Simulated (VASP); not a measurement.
# A VASP study of Nb4GaSe8 (PBEsol): structure first, properties next, part 2 of 4

What structure and properties does PBEsol give Nb4GaSe8, and how near are they to the measured ones? The start is a cell from a database of measured crystal structures.

VASP 6.6.1, plane waves and PAW; the level of theory is named at each step.

Still holding for the runs below: This run has no spin polarisation. Its electron count is odd, so without a moment it is a metal by construction. The k-mesh is coarse for a metal.

So far. Step 2 (Full relaxation (PBEsol)): It ends with a largest force of 0.004 eV/Å and a pressure of 0.00 GPa. The volume lies -1.8 % from that of the database's start, which holds the thermal and zero-point expansion of its experiment. The relaxed cell has a = 10.357 Å (conventional setting).

## (3) Second relaxation

Level of this step: PBEsol; plane waves and PAW (Nb_sv, Ga_d, Se) (VASP).

A relaxation keeps the plane waves of the cell it began with, so it is repeated from the new cell, on a basis made for it.

INCAR reads:

```
SYSTEM = Nb4GaSe8
PREC = Accurate
ENCUT = 400
EDIFF = 1E-06
NELM = 100
ISMEAR = 0
SIGMA = 0.05
LREAL = .FALSE.
ALGO = Normal
GGA = PS
NBANDS = 70
LASPH = .TRUE.
LORBIT = 11
LWAVE = .FALSE.
LCHARG = .FALSE.
KPAR = 8
IBRION = 2
NSW = 60
ISIF = 3
EDIFFG = -0.01
```

POSCAR reads:

```
Nb4GaSe8
1.0
    0.0000000000      5.1783004185      5.1783004185
    5.1783004185      0.0000000000      5.1783004185
    5.1783004185      5.1783004185      0.0000000000
Nb Ga Se
4 1 8
Direct
    0.3969568756      0.3969568756      0.3969568756
    0.8091293732      0.3969568756      0.3969568756
    0.3969568756      0.3969568756      0.8091293732
    0.3969568756      0.8091293732      0.3969568756
    0.0000000000      0.0000000000      0.0000000000
    0.6361104527      0.6361104527      0.6361104527
    0.0916686420      0.6361104527      0.6361104527
    0.6361104527      0.6361104527      0.0916686420
    0.6361104527      0.0916686420      0.6361104527
    0.1353141680      0.1353141680      0.1353141680
    0.5940574959      0.1353141680      0.1353141680
    0.1353141680      0.1353141680      0.5940574959
    0.1353141680      0.5940574959      0.1353141680
```

KPOINTS reads:

```
Automatic mesh
0
Gamma
4 4 4
0 0 0
```

Potentials, in the order of the species: Nb_sv, Ga_d and Se (PBE family, release 64).

On the command line:

```
> mpirun -np 8 vasp_std
```

Log:

```text
[banner, memory and clock lines left out]
running    8 mpi-ranks, on    1 nodes
 distrk:  each k-point on    1 cores,    8 groups
 distr:  one band on    1 cores,    1 groups

 POSCAR found type information on POSCAR NbGaSe
 POSCAR found :  3 types and      13 ions
 [... a notice as in an earlier step ...]

 [... a notice as in an earlier step ...]

 LDA part: xc-table for (Slater+PW92), standard interpolation
 POSCAR, INCAR and KPOINTS ok, starting setup
 FFT: planning ... GRIDC
 FFT: planning ... GRID_SOFT
 FFT: planning ... GRID
 WAVECAR not read
 entering main loop
       N       E                     dE             d eps       ncg     rms          rms(c)
DAV:   1     0.113137028700E+04    0.11314E+04   -0.46098E+04  1176   0.142E+03
DAV:   2     0.704964979788E+02   -0.10609E+04   -0.10210E+04  1264   0.474E+02
DAV:   3    -0.778439401590E+02   -0.14834E+03   -0.14174E+03  1572   0.152E+02
DAV:   4    -0.921528521473E+02   -0.14309E+02   -0.14028E+02  1784   0.466E+01
DAV:   5    -0.933248774283E+02   -0.11720E+01   -0.11653E+01  1920   0.108E+01    0.177E+01
DAV:   6    -0.893186852973E+02    0.40062E+01   -0.15447E+01  1704   0.243E+01    0.679E+00
DAV:   7    -0.889486545425E+02    0.37003E+00   -0.22301E+00  1512   0.595E+00    0.399E+00
DAV:   8    -0.889266460455E+02    0.22008E-01   -0.59330E-01  1720   0.279E+00    0.168E+00
DAV:   9    -0.889277789371E+02   -0.11329E-02   -0.98802E-02  1792   0.142E+00    0.639E-01
DAV:  10    -0.889256803225E+02    0.20986E-02   -0.26586E-02  1512   0.754E-01    0.181E-01
DAV:  11    -0.889257029608E+02   -0.22638E-04   -0.36440E-03  1584   0.243E-01    0.100E-01
DAV:  12    -0.889258056830E+02   -0.10272E-03   -0.71488E-04  1864   0.996E-02    0.243E-02
DAV:  13    -0.889258094628E+02   -0.37798E-05   -0.41313E-05  1528   0.302E-02    0.166E-02
DAV:  14    -0.889258111847E+02   -0.17219E-05   -0.16609E-05  1504   0.157E-02    0.573E-03
DAV:  15    -0.889258121569E+02   -0.97211E-06   -0.25715E-06  1088   0.783E-03
   1 F= -.88925812E+02 E0= -.88920639E+02  d E =-.889258E+02
 curvature:   0.00 expect dE= 0.000E+00 dE for cont linesearch  0.000E+00
 trial: gam= 0.00000 g(F)=  0.929E-05 g(S)=  0.892E-07 ort = 0.000E+00 (trialstep = 0.100E+01)
 search vector abs. value=  0.938E-05
 reached required accuracy - stopping structural energy minimisation
```

Wall time 18 s (8 MPI ranks of Intel Xeon 6975P-C (Granite Rapids), shared host); peak memory 3.1 GiB.

Parts of OUTCAR (step 3):

```text
  LATTYP: Found a face centered cubic cell.
 ALAT       =    10.3566008370

The static configuration has the point symmetry T_d .

 Found      8 irreducible k-points:

   ENCUT  =  400.0 eV  29.40 Ry    5.42 a.u.  11.94 11.94 11.94*2*pi/ulx,y,z

   NELECT =     113.0000    total number of electrons

 E-fermi :   6.1618

 k-point     1 :       0.0000    0.0000    0.0000
  band No.  band energies     occupation
    ...
     52       5.0580      2.00000
     53       5.0580      2.00000
     54       5.1874      2.00000
     55       5.1874      2.00000
     56       5.1874      2.00000
     57       6.2606      0.00522
     58       6.2606      0.00522
     59       6.2606      0.00522
     60       6.8708      0.00000
     61       8.3916      0.00000
    ...

 k-point     2 :       0.2500    0.0000    0.0000
  band No.  band energies     occupation
    ...
     52       4.5466      2.00000
     53       4.9238      2.00000
     54       4.9238      2.00000
     55       5.3912      2.00000
     56       5.3912      2.00000
     57       6.3491      0.00000
     58       6.3491      0.00000
     59       6.3543      0.00000
     60       7.0724      0.00000
     61       8.1326      0.00000
    ...

  Total        0.0028305      0.0028305      0.0028305      0.0000000      0.0000000      0.0000000
  in kB        0.0163297      0.0163297      0.0163297      0.0000000      0.0000000      0.0000000
  external PRESSURE =       0.0163297 kB  Pullay stress =       0.0000000 kB

  energy-cutoff  :      400.00
  volume of cell :      277.71
      direct lattice vectors                 reciprocal lattice vectors
     0.000000000  5.178300419  5.178300419    -0.096556777  0.096556777  0.096556777
     5.178300419  0.000000000  5.178300419     0.096556777 -0.096556777  0.096556777
     5.178300419  5.178300419  0.000000000     0.096556777  0.096556777 -0.096556777

 POSITION                                       TOTAL-FORCE (eV/Angst)
 -----------------------------------------------------------------------------------
      4.11112      4.11112      4.11112        -0.000204     -0.000204     -0.000204
      4.11112      6.24548      6.24548        -0.000204      0.000204      0.000204
      6.24548      6.24548      4.11112         0.000204      0.000204     -0.000204
      6.24548      4.11112      6.24548         0.000204     -0.000204      0.000204
      0.00000      0.00000      0.00000         0.000000      0.000000      0.000000
      6.58794      6.58794      6.58794         0.003107      0.003107      0.003107
      6.58794      3.76866      3.76866         0.003107     -0.003107     -0.003107
      3.76866      3.76866      6.58794        -0.003107     -0.003107      0.003107
      3.76866      6.58794      3.76866        -0.003107      0.003107     -0.003107
      1.40139      1.40139      1.40139        -0.002519     -0.002519     -0.002519
      1.40139      3.77691      3.77691        -0.002519      0.002519      0.002519
      3.77691      3.77691      1.40139         0.002519      0.002519     -0.002519
      3.77691      1.40139      3.77691         0.002519     -0.002519      0.002519
 -----------------------------------------------------------------------------------
    total drift:                                0.000001      0.000001      0.000000

  FREE ENERGIE OF THE ION-ELECTRON SYSTEM (eV)
  ---------------------------------------------------
  free  energy   TOTEN  =       -88.9258121569 eV

  energy  without entropy=      -88.9154665606  energy(sigma->0) =      -88.92063936

 total charge
# of ion       s       p       d       tot
------------------------------------------
    1        2.161   6.021   2.446  10.628
    2        2.161   6.021   2.446  10.628
    3        2.161   6.021   2.446  10.628
    4        2.161   6.021   2.446  10.628
    5        0.877   0.723  10.018  11.618
    6        1.473   2.369   0.064   3.906
    7        1.473   2.369   0.064   3.906
    8        1.473   2.369   0.064   3.906
    9        1.473   2.369   0.064   3.906
   10        1.445   2.394   0.038   3.877
   11        1.445   2.394   0.038   3.877
   12        1.445   2.394   0.038   3.877
   13        1.445   2.394   0.038   3.877
--------------------------------------------------
tot         21.191  43.862  20.211  85.264

[... 5 parts as in an earlier step ...]

[... 6 further parts left out ...]
```

CONTCAR:

```
Nb4GaSe8
   1.00000000000000
     0.0000000000000000    5.1783004185000001    5.1783004185000001
     5.1783004185000001    0.0000000000000000    5.1783004185000001
     5.1783004185000001    5.1783004185000001    0.0000000000000000
  Nb              Ga              Se
     4     1     8
Direct
     0.3969568755999973    0.3969568755999973    0.3969568755999973
     0.8091293732000011    0.3969568755999973    0.3969568755999973
     0.3969568755999973    0.3969568755999973    0.8091293732000011
     0.3969568755999973    0.8091293732000011    0.3969568755999973
     0.0000000000000000    0.0000000000000000    0.0000000000000000
     0.6361104527000023    0.6361104527000023    0.6361104527000023
     0.0916686420000019    0.6361104527000023    0.6361104527000023
     0.6361104527000023    0.6361104527000023    0.0916686420000019
     0.6361104527000023    0.0916686420000019    0.6361104527000023
     0.1353141680000007    0.1353141680000007    0.1353141680000007
     0.5940574959000031    0.1353141680000007    0.1353141680000007
     0.1353141680000007    0.1353141680000007    0.5940574959000031
     0.1353141680000007    0.5940574959000031    0.1353141680000007
```

Little changed from the start: no atom moved by 0.005 Å and no cell edge by 0.1 %.

Numbers from this step:

```yaml
free_energy_toten: -88.9258 eV
energy_at_zero_smearing: -88.9206 eV
pressure: 0.001633 GPa
scf_cycles_over_all_ionic_steps: 15
```

It ends with a largest force of 0.005 eV/Å and a pressure of 0.00 GPa. The volume moved by under 0.01 %: the run met its threshold at the first step.

## (4) Single point with fields (PBEsol)

A single point on the relaxed cell gives a clean self-consistent state, with density, ELF and potential written out.

INCAR, as its differences from that of step 3:

```diff
@@ -14,7 +14,5 @@
 LWAVE = .FALSE.
-LCHARG = .FALSE.
-KPAR = 8
-IBRION = 2
-NSW = 60
-ISIF = 3
-EDIFFG = -0.01
+LCHARG = .TRUE.
+ISIF = 2
+LELF = .TRUE.
+LVHAR = .TRUE.
```

POSCAR is that of step 3.

KPOINTS is that of step 3.

On the command line:

```
> mpirun -np 8 vasp_std
```

Log:

```text
[banner, memory and clock lines left out]
running    8 mpi-ranks, on    1 nodes
 distrk:  each k-point on    8 cores,    1 groups
 distr:  one band on    1 cores,    8 groups

 POSCAR found type information on POSCAR NbGaSe
 POSCAR found :  3 types and      13 ions
 [... a notice as in an earlier step ...]

 [... a notice as in an earlier step ...]

 LDA part: xc-table for (Slater+PW92), standard interpolation
|                                                                             |
|           W    W    AA    RRRRR   N    N  II  N    N   GGGG   !!!           |
|           W    W   A  A   R    R  NN   N  II  NN   N  G    G  !!!           |
|           W    W  A    A  R    R  N N  N  II  N N  N  G       !!!           |
|           W WW W  AAAAAA  RRRRR   N  N N  II  N  N N  G  GGG   !            |
|           WW  WW  A    A  R   R   N   NN  II  N   NN  G    G                |
|           W    W  A    A  R    R  N    N  II  N    N   GGGG   !!!           |
|                                                                             |
|     The number of bands has been changed from the values supplied in        |
|     The orbitals not found in the WAVECAR file will be initialized with     |
|     random numbers, which is usually adequate. For correlated               |
|     calculations, however, you should redo the groundstate calculation.     |
|     I found NBANDS = 70. Now, NBANDS = 72.                                  |
|                                                                             |

 POSCAR, INCAR and KPOINTS ok, starting setup
 FFT: planning ... GRIDC
 FFT: planning ... GRID_SOFT
 FFT: planning ... GRID
 WAVECAR not read
 entering main loop
       N       E                     dE             d eps       ncg     rms          rms(c)
DAV:   1     0.115099603907E+04    0.11510E+04   -0.45291E+04  1208   0.138E+03
DAV:   2     0.688624078064E+02   -0.10821E+04   -0.10343E+04  1320   0.475E+02
DAV:   3    -0.785058150779E+02   -0.14737E+03   -0.13996E+03  1584   0.151E+02
DAV:   4    -0.923061829913E+02   -0.13800E+02   -0.13565E+02  1872   0.456E+01
DAV:   5    -0.933343434721E+02   -0.10282E+01   -0.10226E+01  1984   0.102E+01    0.178E+01
DAV:   6    -0.893165497679E+02    0.40178E+01   -0.14043E+01  1752   0.236E+01    0.676E+00
DAV:   7    -0.889507727642E+02    0.36578E+00   -0.21804E+00  1528   0.579E+00    0.401E+00
DAV:   8    -0.889260249933E+02    0.24748E-01   -0.59164E-01  1776   0.276E+00    0.172E+00
DAV:   9    -0.889267534946E+02   -0.72850E-03   -0.81041E-02  1824   0.128E+00    0.592E-01
DAV:  10    -0.889257077489E+02    0.10457E-02   -0.17332E-02  1592   0.625E-01    0.172E-01
DAV:  11    -0.889257244953E+02   -0.16746E-04   -0.25857E-03  1680   0.207E-01    0.863E-02
DAV:  12    -0.889258063958E+02   -0.81901E-04   -0.51813E-04  1808   0.819E-02    0.241E-02
DAV:  13    -0.889258096975E+02   -0.33017E-05   -0.38515E-05  1680   0.288E-02    0.160E-02
DAV:  14    -0.889258113985E+02   -0.17009E-05   -0.12118E-05  1464   0.136E-02    0.491E-03
DAV:  15    -0.889258121759E+02   -0.77738E-06   -0.14372E-06   928   0.657E-03
   1 F= -.88925812E+02 E0= -.88920639E+02  d E =-.103456E-01
```

The job ended after 14 s (8 MPI ranks; peak memory 1.4 GiB).

Parts of OUTCAR (step 4):

```text
The static configuration has the point symmetry T_d .

 Found      8 irreducible k-points:

   k-points           NKPTS =      8   k-points in BZ     NKDIM =      8   number of bands    NBANDS=     72

   NELECT =     113.0000    total number of electrons

 E-fermi :   6.1619

 k-point     1 :       0.0000    0.0000    0.0000
  band No.  band energies     occupation
    ...
     52       5.0581      2.00000
     53       5.0581      2.00000
     54       5.1874      2.00000
     55       5.1874      2.00000
     56       5.1874      2.00000
     57       6.2607      0.00522
     58       6.2607      0.00522
     59       6.2607      0.00522
     60       6.8708      0.00000
     61       8.3917      0.00000
    ...

 k-point     2 :       0.2500    0.0000    0.0000
  band No.  band energies     occupation
    ...
     52       4.5467      2.00000
     53       4.9239      2.00000
     54       4.9239      2.00000
     55       5.3913      2.00000
     56       5.3913      2.00000
     57       6.3492      0.00000
     58       6.3492      0.00000
     59       6.3544      0.00000
     60       7.0724      0.00000
     61       8.1327      0.00000
    ...

  Total       -0.0004803     -0.0004803     -0.0004803      0.0000000     -0.0000000     -0.0000000
  in kB       -0.0027707     -0.0027707     -0.0027707      0.0000000     -0.0000000     -0.0000000
  external PRESSURE =      -0.0027707 kB  Pullay stress =       0.0000000 kB

 POSITION                                       TOTAL-FORCE (eV/Angst)
 -----------------------------------------------------------------------------------
      4.11112      4.11112      4.11112        -0.000199     -0.000199     -0.000199
      4.11112      6.24548      6.24548        -0.000199      0.000199      0.000199
      6.24548      6.24548      4.11112         0.000199      0.000199     -0.000199
      6.24548      4.11112      6.24548         0.000199     -0.000199      0.000199
      0.00000      0.00000      0.00000         0.000000      0.000000      0.000000
      6.58794      6.58794      6.58794         0.003231      0.003231      0.003231
      6.58794      3.76866      3.76866         0.003231     -0.003231     -0.003231
      3.76866      3.76866      6.58794        -0.003231     -0.003231      0.003231
      3.76866      6.58794      3.76866        -0.003231      0.003231     -0.003231
      1.40139      1.40139      1.40139        -0.002580     -0.002580     -0.002580
      1.40139      3.77691      3.77691        -0.002580      0.002580      0.002580
      3.77691      3.77691      1.40139         0.002580      0.002580     -0.002580
      3.77691      1.40139      3.77691         0.002580     -0.002580      0.002580
 -----------------------------------------------------------------------------------
    total drift:                                0.000001      0.000001      0.000000

  FREE ENERGIE OF THE ION-ELECTRON SYSTEM (eV)
  ---------------------------------------------------
  free  energy   TOTEN  =       -88.9258121759 eV

  energy  without entropy=      -88.9154665761  energy(sigma->0) =      -88.92063938

 total charge
# of ion       s       p       d       tot
------------------------------------------
    1        2.161   6.021   2.445  10.628
    2        2.161   6.021   2.445  10.628
    3        2.161   6.021   2.445  10.628
    4        2.161   6.021   2.445  10.628
    5        0.877   0.723  10.018  11.618
    6        1.473   2.369   0.064   3.906
    7        1.473   2.369   0.064   3.906
    8        1.473   2.369   0.064   3.906
    9        1.473   2.369   0.064   3.906
   10        1.445   2.394   0.038   3.877
   11        1.445   2.394   0.038   3.877
   12        1.445   2.394   0.038   3.877
   13        1.445   2.394   0.038   3.877
--------------------------------------------------
tot         21.191  43.862  20.211  85.264

[... 7 parts as in an earlier step ...]

[... 5 further parts left out ...]
```

This step gave:

```
SCF cycles : 15
bands      : 72
pressure   : -2.77e-4 GPa
```

Valence electrons inside each PAW sphere by angular momentum. Sphere charges, by row:

| atom | s (e) | p (e) | d (e) | tot (e) |
| --- | --- | --- | --- | --- |
| Nb1 | 2.161 | 6.021 | 2.445 | 10.63 |
| Nb2 | 2.161 | 6.021 | 2.445 | 10.63 |
| Nb3 | 2.161 | 6.021 | 2.445 | 10.63 |
| Nb4 | 2.161 | 6.021 | 2.445 | 10.63 |
| Ga5 | 0.877 | 0.723 | 10.02 | 11.62 |
| Se6 | 1.473 | 2.369 | 0.064 | 3.906 |
| Se7 | 1.473 | 2.369 | 0.064 | 3.906 |
| Se8 | 1.473 | 2.369 | 0.064 | 3.906 |
| Se9 | 1.473 | 2.369 | 0.064 | 3.906 |
| Se10 | 1.445 | 2.394 | 0.038 | 3.877 |
| Se11 | 1.445 | 2.394 | 0.038 | 3.877 |
| Se12 | 1.445 | 2.394 | 0.038 | 3.877 |
| Se13 | 1.445 | 2.394 | 0.038 | 3.877 |

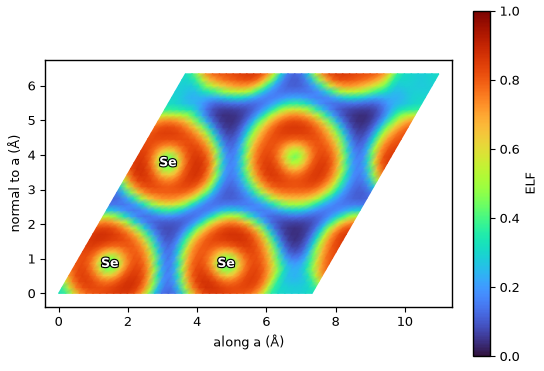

ELF in the ac plane at fractional y = 0.135, with atoms of Se within 0.2 Å of it. It is the smooth field of the valence electrons, not physical close to the nuclei.

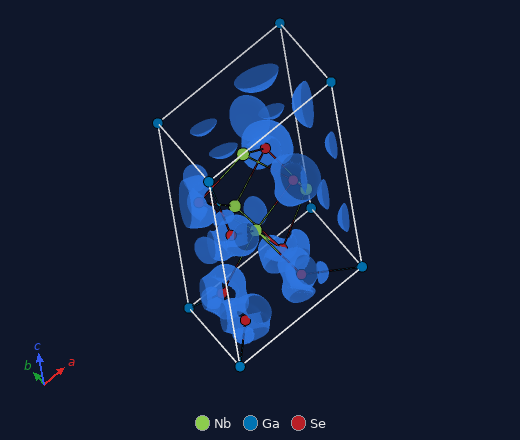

Surface of ELF = 0.83. Bonds to atoms that aren't drawn are left out.

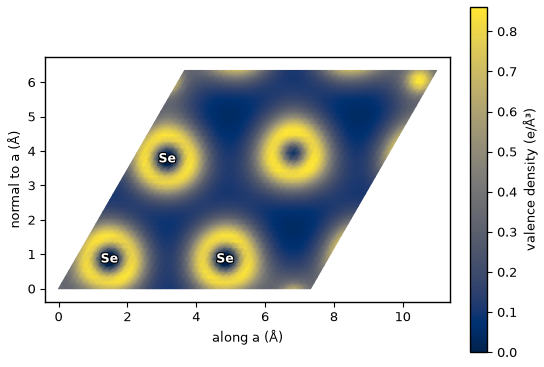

Valence density in the ac plane at fractional y = 0.135, with atoms of Se within 0.2 Å of it. It is the smooth field of the valence electrons, not physical close to the nuclei.

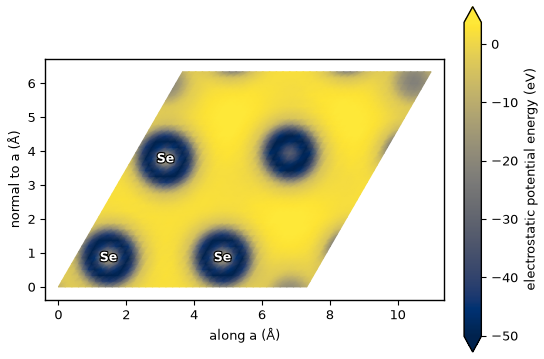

Electrostatic potential energy in the ac plane at fractional y = 0.135, with atoms of Se within 0.2 Å of it. With pseudopotentials it is smooth inside the atoms' cores, unlike the true potential.

In this run the pressure is 0.00 GPa, small enough to go on.

(Continued in part 3 of 4.)

[Lines on the potential files, build, host, timing and source positions are cut from VASP's logs without a mark.]

[Logs are printed without paths, hosts, clocks, repeated set-up lines and the standing remarks that a program may print on its own settings, such as how far it seeks lower states.]

[Hosts, paths, dates, database ids (printed as entryN), source tags and the programs' standing remarks are cut or masked in the printed files.]

[A measured line is paired with the nearest computed mode of its activity, which favours agreement.]

[In band tables of VASP the shares of atoms and orbitals are scaled to a sum of 1 inside the atoms' spheres.]
